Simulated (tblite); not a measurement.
## Geometry relaxation of C₂H₄N₂Si (part 1 of 2)

- system: C₂H₄N₂Si
- method: GFN1-xTB, R-SCC (tblite 0.8.0)

The geometry comes from this level: GFN2-xTB.

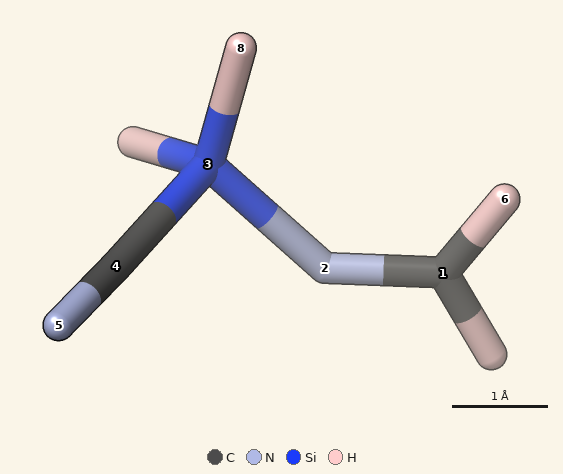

*The starting structure (stick view, seen at a tilt; atoms are numbered from 1 in the order of the input).*

Bond lengths as drawn: C–H 1.09 Å, C–N 1.14 to 1.25 Å, C–Si 1.87 Å, H–Si 1.46 to 1.47 Å and N–Si 1.72 Å.

Input file (job.py):
```python
# GFN1-xTB geometry optimisation
import json
import numpy as np
from tblite.interface import Calculator
from tblite.interface import symbols_to_numbers
from scipy.optimize import minimize

symbols = list(map(str, np.loadtxt("molecule.xyz", skiprows=2, usecols=0, dtype=str, ndmin=1)))
numbers = np.array(symbols_to_numbers(symbols))
positions = np.loadtxt("molecule.xyz", skiprows=2, usecols=(1, 2, 3), ndmin=2) / 0.52917721

tb = Calculator("GFN1-xTB", numbers, positions, charge=0, uhf=0)
tb.set("verbosity", 0)
tb.set("accuracy", 0.01)
last, frames, energies, grads = [None], [], [], []

def fun(x):
    tb.update(x.reshape(-1, 3))
    last[0] = tb.singlepoint(last[0])
    return float(last[0].get('energy')), last[0].get('gradient').ravel()

def show(x):
    e, g = fun(x)
    frames.append(x.reshape(-1, 3).tolist())
    energies.append(e)
    grads.append(g.reshape(-1, 3).tolist())
    print(f"{len(energies) - 1:4d} {e:16.9f} {np.abs(g).max():12.3e} {np.linalg.norm(g):12.3e}")

print("step      energy/Eh       max grad     grad norm")
show(positions.ravel())
opt = minimize(fun, positions.ravel(), jac=True, method="BFGS", callback=show, options={"gtol": 3e-05, "maxiter": 500})
print("converged:", opt.success, "-", opt.message)
fun(opt.x)
res = last[0]
final = opt.x.reshape(-1, 3)
print("final geometry (angstrom)")
for s, p in zip(symbols, final * 0.529177210903):
    print(f"{s:<2} {p[0]:12.6f} {p[1]:12.6f} {p[2]:12.6f}")
print(f"total energy: {res.get('energy') * 27.211386:.8f} eV")
eps = np.atleast_2d(res.get("orbital-energies")) * 27.211386
occ = np.atleast_2d(res.get("orbital-occupations"))
filled = occ.sum(axis=0) if eps.shape[0] == 1 else occ[0]
homo = np.nonzero(filled > 0.5)[0].max()
print("  MO   occupation   energy/eV")
for i in range(max(0, homo - 4), min(eps.shape[1], homo + 5)):
    print(f"{i + 1:4d} {filled[i]:10.4f} {eps[0, i]:12.4f}")
mu = res.get("dipole") * 2.541746
print(f"Dipole moment: {np.linalg.norm(mu):.4f} D, components " + " ".join(f"{c:.4f}" for c in mu))
q = res.get("charges")
print("Charges:", " ".join(f"{s}{i + 1}={c:+.4f}" for i, (s, c) in enumerate(zip(symbols, q))))
out = {k: np.asarray(res.get(k)).tolist() for k in ("energy", "gradient", "charges", "dipole", "orbital-energies", "orbital-occupations")}
out.update(symbols=symbols, positions=(positions * 0.529177210903).tolist(), final=final.tolist(), frames=frames, step_energies=energies, grads=grads, success=bool(opt.success))
json.dump(out, open("results.json", "w"))
```

File molecule.xyz:
```
9
start geometry
C      1.347660     0.824080     0.994470
N      0.669680     0.554920    -0.015800
Si    -0.938530     0.053400    -0.349030
C     -0.643660    -1.575130    -1.217140
N     -0.496650    -2.579230    -1.746650
H      0.982050     0.783810     2.024350
H      2.384800     1.127050     0.872380
H     -1.877610    -0.228690     0.743450
H     -1.427720     1.039790    -1.306010
```

Run as:
```bash
python job.py
```

Output:
```
step      energy/Eh       max grad     grad norm
   0    -14.574107444    3.099e-02    6.525e-02
   1    -14.574262823    4.475e-02    7.527e-02
   2    -14.574560362    3.942e-02    6.728e-02
   3    -14.575104376    3.054e-02    5.276e-02
   4    -14.575969359    1.208e-02    2.486e-02
   5    -14.576598817    1.222e-02    2.101e-02
   6    -14.576815712    1.399e-02    2.237e-02
   7    -14.577162385    1.000e-02    1.625e-02
   8    -14.577493269    4.575e-03    1.157e-02
   9    -14.577669414    6.114e-03    1.371e-02
  10    -14.577968442    8.451e-03    1.646e-02
  11    -14.578408689    9.726e-03    1.715e-02
  12    -14.578679044    7.681e-03    1.233e-02
  13    -14.578809474    3.719e-03    8.577e-03
  14    -14.578960737    7.346e-03    1.079e-02
  15    -14.579114951    9.423e-03    1.418e-02
  16    -14.579318149    7.515e-03    1.443e-02
  17    -14.579540855    6.327e-03    1.216e-02
  18    -14.579809671    5.586e-03    1.297e-02
  19    -14.580122209    1.115e-02    1.631e-02
  20    -14.580417667    1.123e-02    1.513e-02
  21    -14.580582070    6.393e-03    8.924e-03
  22    -14.580653792    2.637e-03    5.778e-03
  23    -14.580724643    3.625e-03    7.936e-03
  24    -14.580811362    5.209e-03    1.015e-02
  25    -14.580887800    4.087e-03    8.376e-03
  26    -14.580933317    2.653e-03    5.471e-03
  27    -14.580961543    1.414e-03    3.661e-03
  28    -14.580983370    2.162e-03    4.153e-03
  29    -14.581005631    2.062e-03    4.227e-03
  30    -14.581035732    2.275e-03    3.850e-03
  31    -14.581061214    1.557e-03    3.214e-03
  32    -14.581077705    1.246e-03    2.688e-03
  33    -14.581087607    1.165e-03    2.413e-03
  34    -14.581097915    1.036e-03    2.486e-03
  35    -14.581112094    1.239e-03    3.129e-03
  36    -14.581130788    1.892e-03    3.861e-03
  37    -14.581149639    1.951e-03    3.667e-03
  38    -14.581162305    1.122e-03    2.386e-03
  39    -14.581168529    6.834e-04    1.530e-03
  40    -14.581172343    6.678e-04    1.590e-03
  41    -14.581176044    8.463e-04    1.651e-03
  42    -14.581179110    5.830e-04    1.265e-03
  43    -14.581180879    3.184e-04    7.826e-04
  44    -14.581181776    3.198e-04    7.214e-04
  45    -14.581182615    4.190e-04    8.704e-04
  46    -14.581183970    4.944e-04    1.091e-03
  47    -14.581186180    7.078e-04    1.307e-03
  48    -14.581189576    7.811e-04    1.441e-03
  49    -14.581193236    5.492e-04    1.327e-03
  50    -14.581195718    5.026e-04    1.120e-03
  51    -14.581197905    5.091e-04    1.159e-03
  52    -14.581200516    7.066e-04    1.420e-03
  53    -14.581204727    9.839e-04    1.757e-03
  54    -14.581211158    1.038e-03    1.981e-03
  55    -14.581217635    6.951e-04    1.719e-03
  56    -14.581220988    4.635e-04    1.114e-03
  57    -14.581222583    3.371e-04    7.444e-04
  58    -14.581223400    3.551e-04    6.838e-04
  59    -14.581224327    3.142e-04    7.261e-04
  60    -14.581225087    3.419e-04    7.051e-04
  61    -14.581225596    2.648e-04    5.610e-04
  62    -14.581225920    2.207e-04    4.020e-04
  63    -14.581226195    1.629e-04    3.773e-04
  64    -14.581226443    2.263e-04    4.480e-04
  65    -14.581226639    2.131e-04    3.865e-04
  66    -14.581226746    1.111e-04    2.416e-04
  67    -14.581226792    5.897e-05    1.339e-04
  68    -14.581226823    7.295e-05    1.504e-04
  69    -14.581226865    1.360e-04    2.259e-04
  70    -14.581226935    1.707e-04    2.838e-04
  71    -14.581227044    1.781e-04    3.145e-04
  72    -14.581227167    1.220e-04    2.452e-04
  73    -14.581227221    5.227e-05    1.467e-04
  74    -14.581227250    5.075e-05    1.116e-04
  75    -14.581227272    6.600e-05    1.385e-04
  76    -14.581227311    1.001e-04    1.871e-04
  77    -14.581227379    1.348e-04    2.481e-04
  78    -14.581227498    1.708e-04    3.180e-04
  79    -14.581227691    1.996e-04    3.808e-04
  80    -14.581227923    1.846e-04    3.678e-04
  81    -14.581228028    1.170e-04    2.466e-04
  82    -14.581228097    4.276e-05    1.050e-04
  83    -14.581228115    5.748e-05    1.034e-04
  84    -14.581228139    6.946e-05    1.337e-04
  85    -14.581228180    8.045e-05    1.797e-04
  86    -14.581228256    9.525e-05    2.366e-04
  87    -14.581228393    1.288e-04    3.066e-04
  88    -14.581228634    1.667e-04    3.900e-04
  89    -14.581229030    2.022e-04    4.747e-04
  90    -14.581229532    2.029e-04    4.942e-04
  91    -14.581229767    1.536e-04    3.600e-04
  92    -14.581229938    4.463e-05    9.708e-05
  93    -14.581229955    9.505e-06    1.808e-05
converged: True - Optimization terminated successfully.
final geometry (angstrom)
C      1.398348     0.834896     1.061193
N      0.418669     0.490042     0.348505
Si    -1.034841     0.018197    -0.372597
C     -0.629738    -1.568633    -1.250595
N     -0.387439    -2.564191    -1.789955
H      1.329614     0.981726     2.142826
H      2.390580     1.013882     0.638888
H     -2.124343    -0.262644     0.542928
H     -1.360830     1.056725    -1.321173
total energy: -396.77547666 eV
  MO   occupation   energy/eV
   9     2.0000     -13.4585
  10     2.0000     -13.3104
  11     2.0000     -12.7381
  12     2.0000     -12.4029
  13     2.0000     -11.3103
  14     0.0000      -8.6141
  15     0.0000      -7.2376
  16     0.0000      -7.1163
  17     0.0000      -4.4516
Dipole moment: 4.1912 D, components 0.7045 3.1643 2.6564
Charges: C1=+0.1946 N2=-0.3131 Si3=+0.3070 C4=+0.1371 N5=-0.2640 H6=+0.0279 H7=+0.0296 H8=-0.0635 H9=-0.0556
```

Trajectory as extended XYZ (Å, eV, eV/Å), 24 of the 94 frames kept, from step=0 to step=93:
```
9
Properties=species:S:1:pos:R:3:forces:R:3 step=0 energy=-396.58167
C     1.3477    0.8241    0.9945    1.0939   0.3879   0.8583
N     0.6697    0.5549   -0.0158   -1.4394  -0.4059  -0.5823
Si   -0.9385    0.0534   -0.3490   -0.1666  -0.1984  -0.4866
C    -0.6437   -1.5751   -1.2171   -0.3157   1.5937   0.7763
N    -0.4966   -2.5792   -1.7467    0.2275  -1.4602  -0.7549
H     0.9820    0.7838    2.0244    0.0892   0.0298   0.0227
H     2.3848    1.1271    0.8724    0.2625   0.0841   0.1899
H    -1.8776   -0.2287    0.7435    0.2235   0.1463  -0.2023
H    -1.4277    1.0398   -1.3060    0.0251  -0.1774   0.1788
9
Properties=species:S:1:pos:R:3:forces:R:3 step=4 energy=-396.63233
C     1.3605    0.8285    1.0000   -0.0505  -0.0225  -0.2386
N     0.6477    0.5505   -0.0114   -0.1866   0.0373   0.5987
Si   -0.9455    0.0489   -0.3604   -0.2261  -0.0854  -0.2375
C    -0.6474   -1.5665   -1.2146    0.0130  -0.6212  -0.3992
N    -0.4951   -2.5875   -1.7506   -0.0639   0.5121   0.2854
H     0.9857    0.7850    2.0252    0.1582   0.0502   0.0357
H     2.3939    1.1298    0.8765    0.2657   0.0780   0.0700
H    -1.8718   -0.2247    0.7378    0.1349   0.1093  -0.1555
H    -1.4280    1.0360   -1.3024   -0.0446  -0.0578   0.0411
9
Properties=species:S:1:pos:R:3:forces:R:3 step=8 energy=-396.67380
C     1.3752    0.8348    1.0036   -0.1056  -0.0145   0.0567
N     0.5980    0.5472    0.0474    0.1752   0.0545   0.1096
Si   -0.9652    0.0353   -0.3915    0.1034   0.0699   0.0552
C    -0.6591   -1.5767   -1.2335   -0.0063  -0.1071  -0.1197
N    -0.4911   -2.5974   -1.7526    0.0152  -0.0867  -0.0371
H     1.0197    0.7957    2.0333    0.2352   0.0853   0.2282
H     2.4205    1.1371    0.8809   -0.1647  -0.0607  -0.1710
H    -1.8586   -0.2098    0.7169   -0.1649  -0.0297   0.0228
H    -1.4392    1.0337   -1.3045   -0.0876   0.0890  -0.1446
9
Properties=species:S:1:pos:R:3:forces:R:3 step=12 energy=-396.70607
C     1.3819    0.8433    1.0356   -0.0248  -0.0186   0.0137
N     0.5617    0.5486    0.1221    0.0289  -0.0323  -0.0486
Si   -0.9674    0.0335   -0.4165   -0.0877   0.0182  -0.0017
C    -0.6735   -1.5983   -1.2729    0.1240  -0.1616  -0.0698
N    -0.4839   -2.6321   -1.7666   -0.1019   0.3950   0.1666
H     1.1087    0.8264    2.0908    0.0526   0.0386   0.1624
H     2.4175    1.1331    0.8480   -0.0159  -0.0065  -0.1681
H    -1.8781   -0.1997    0.6934   -0.1136  -0.0728  -0.1372
H    -1.4669    1.0452   -1.3339    0.1384  -0.1601   0.0827
9
Properties=species:S:1:pos:R:3:forces:R:3 step=16 energy=-396.72346
C     1.3808    0.8435    1.0518    0.0574   0.0067  -0.0521
N     0.5528    0.5427    0.1450   -0.1348  -0.0399   0.2306
Si   -0.9732    0.0327   -0.4164    0.1066  -0.0650   0.1586
C    -0.6636   -1.5880   -1.2761   -0.0067   0.3865   0.2225
N    -0.4915   -2.6202   -1.7651    0.0384  -0.2843  -0.1684
H     1.1527    0.8446    2.1302    0.0153  -0.0043  -0.2840
H     2.4073    1.1287    0.8061   -0.0006   0.0060   0.0312
H    -1.9113   -0.2118    0.6616   -0.1302  -0.0724  -0.0547
H    -1.4539    1.0278   -1.3371    0.0545   0.0668  -0.0836
9
Properties=species:S:1:pos:R:3:forces:R:3 step=20 energy=-396.75338
C     1.4012    0.8497    1.0751    0.0039   0.0134  -0.0888
N     0.4821    0.5210    0.2761    0.1111   0.0471   0.0788
Si   -0.9821    0.0223   -0.3994   -0.1291   0.1794   0.0174
C    -0.6375   -1.5597   -1.2776    0.0960  -0.5774  -0.1490
N    -0.5060   -2.6019   -1.7716    0.0026   0.2951   0.0774
H     1.2686    0.8887    2.1611    0.0185  -0.0009  -0.0429
H     2.4004    1.1245    0.7243   -0.0253  -0.0118   0.0205
H    -2.0111   -0.2484    0.5735   -0.1655  -0.0713   0.0973
H    -1.4156    1.0038   -1.3614    0.0876   0.1264  -0.0107
9
Properties=species:S:1:pos:R:3:forces:R:3 step=24 energy=-396.76409
C     1.4089    0.8536    1.0776   -0.0665  -0.0139  -0.0004
N     0.4613    0.5156    0.3189   -0.0710   0.0091  -0.0744
Si   -0.9972    0.0295   -0.3875   -0.0071  -0.1804  -0.0133
C    -0.6229   -1.5701   -1.2660   -0.0891   0.2678   0.2225
N    -0.5042   -2.5961   -1.7847    0.0893  -0.2168  -0.1429
H     1.3110    0.9040    2.1651    0.0225   0.0075   0.0255
H     2.3950    1.1215    0.6947    0.0440   0.0054  -0.0314
H    -2.0658   -0.2708    0.5509    0.0180   0.0317  -0.0278
H    -1.3861    1.0129   -1.3689    0.0599   0.0896   0.0421
9
Properties=species:S:1:pos:R:3:forces:R:3 step=28 energy=-396.76877
C     1.4039    0.8528    1.0694    0.0035   0.0013  -0.0044
N     0.4589    0.5171    0.3051    0.0146  -0.0057   0.0247
Si   -1.0057    0.0205   -0.3839    0.0275   0.0464   0.0063
C    -0.6248   -1.5771   -1.2461   -0.0329  -0.1112  -0.0699
N    -0.4941   -2.5910   -1.7916    0.0487   0.0697   0.0425
H     1.3060    0.9021    2.1588   -0.0005   0.0043  -0.0330
H     2.3966    1.1210    0.6932   -0.0724  -0.0255  -0.0193
H    -2.0747   -0.2735    0.5532   -0.0075   0.0381  -0.0149
H    -1.3661    1.0282   -1.3580    0.0191  -0.0174   0.0680
9
Properties=species:S:1:pos:R:3:forces:R:3 step=32 energy=-396.77134
C     1.4030    0.8539    1.0722    0.0040  -0.0092   0.0003
N     0.4416    0.5128    0.3330   -0.0006  -0.0640   0.0028
Si   -1.0074    0.0149   -0.3815   -0.0527   0.0187   0.0225
C    -0.6351   -1.5863   -1.2449    0.0175   0.0605  -0.0029
N    -0.4743   -2.5903   -1.7980    0.0337  -0.0456  -0.0077
H     1.3344    0.9138    2.1618   -0.0334   0.0076   0.0104
H     2.3840    1.1148    0.6691    0.0222   0.0024  -0.0368
H    -2.0985   -0.2690    0.5334    0.0091   0.0266   0.0080
H    -1.3479    1.0355   -1.3452    0.0002   0.0030   0.0034
9
Properties=species:S:1:pos:R:3:forces:R:3 step=36 energy=-396.77278
C     1.4025    0.8509    1.0698   -0.0027  -0.0215  -0.0120
N     0.4396    0.4969    0.3384    0.0086  -0.0245   0.0035
Si   -1.0143    0.0151   -0.3754    0.0481  -0.0488  -0.0575
C    -0.6352   -1.5831   -1.2469    0.0139  -0.0543  -0.0383
N    -0.4584   -2.5883   -1.7957    0.0064   0.0973   0.0599
H     1.3311    0.9180    2.1594    0.0205   0.0201  -0.0145
H     2.3803    1.1119    0.6548   -0.0180  -0.0076   0.0247
H    -2.1065   -0.2609    0.5318   -0.0558  -0.0020   0.0645
H    -1.3390    1.0397   -1.3362   -0.0210   0.0414  -0.0303
9
Properties=species:S:1:pos:R:3:forces:R:3 step=40 energy=-396.77391
C     1.4008    0.8459    1.0669   -0.0102  -0.0163  -0.0035
N     0.4382    0.4810    0.3408   -0.0053  -0.0084  -0.0136
Si   -1.0180    0.0117   -0.3775   -0.0264   0.0226   0.0113
C    -0.6379   -1.5833   -1.2506   -0.0054   0.0343   0.0210
N    -0.4396   -2.5869   -1.7924    0.0168  -0.0193  -0.0101
H     1.3300    0.9235    2.1557    0.0242   0.0150  -0.0084
H     2.3761    1.1084    0.6482   -0.0029  -0.0102   0.0209
H    -2.1134   -0.2505    0.5392    0.0170  -0.0048  -0.0172
H    -1.3363    1.0503   -1.3303   -0.0079  -0.0128  -0.0003
```

Cost: the tblite run behind this (9 atoms in its input) took 2.1 s of wall time on one thread of Intel Xeon at 2.5 GHz (Skylake/Cascade Lake). The host was shared, so the time is rough.
